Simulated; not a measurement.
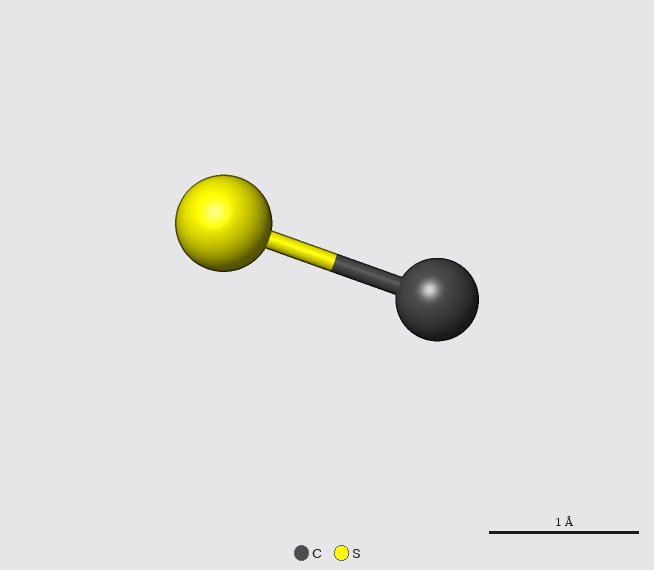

Starting geometry of the run.

Input:

```yaml
crystal:
  periodic: [false, false, false]
  atoms:
    - {symbol: C, position_ang: [0.000000, -0.000000, -1.115718]}
    - {symbol: S, position_ang: [-0.000000, 0.000000, 0.413604]}
basis:
  gaussian: {orbitals: "6-31G*"}
hamiltonian: {xc: {name: BLYP}}
md: {timestep: 0.5 fs, n_steps: 50, ensemble: nvt_langevin, temperature: 500, initial_velocities: maxwell_boltzmann, friction: 0.01, seed: 672}
```

It was started with:

```sh
dft run in.yaml --threads 2 --pin off --events-out ev --progress --plain --max-ram 32768MiB --backend cpu
```

Output (its end):

```
mean field -11869.26550106 eV, -436.1874618870 hartree, gradient 9.9e-6 eV, S^2 0.000000; 1 other end points of the search recorded, 0 dependent functions left out
the calculation of the forces begins
reference -11869.26572273 eV, -436.1874700330 hartree; 11, 11 occupied and 23, 23 virtual orbitals, 369 factors
md step    50: t =    25.00 fs  T =   417.7 K  F+E_penalty+E_count = -11869.26550106 eV  E_kin = 0.107974 eV  (43 SCF iters)
Total energy: -11869.26572273 eV, -436.1874700330 hartree
Atom 0 at    -0.219914    -0.003942    -1.149291 Å, force    -0.243344     0.052429    -1.287001 eV/Å
Atom 1 at     0.066087    -0.065562     0.363314 Å, force     0.243344    -0.052429     1.287001 eV/Å
Dipole moment:     0.061236    -0.013193     0.323865 e Å
```

Self-consistency was reached.

Time and hardware: the run behind this (2 atoms in its input) took 9 s of wall time on 2 threads of AMD EPYC 7R13. The host was shared with other jobs. The program was a development build.
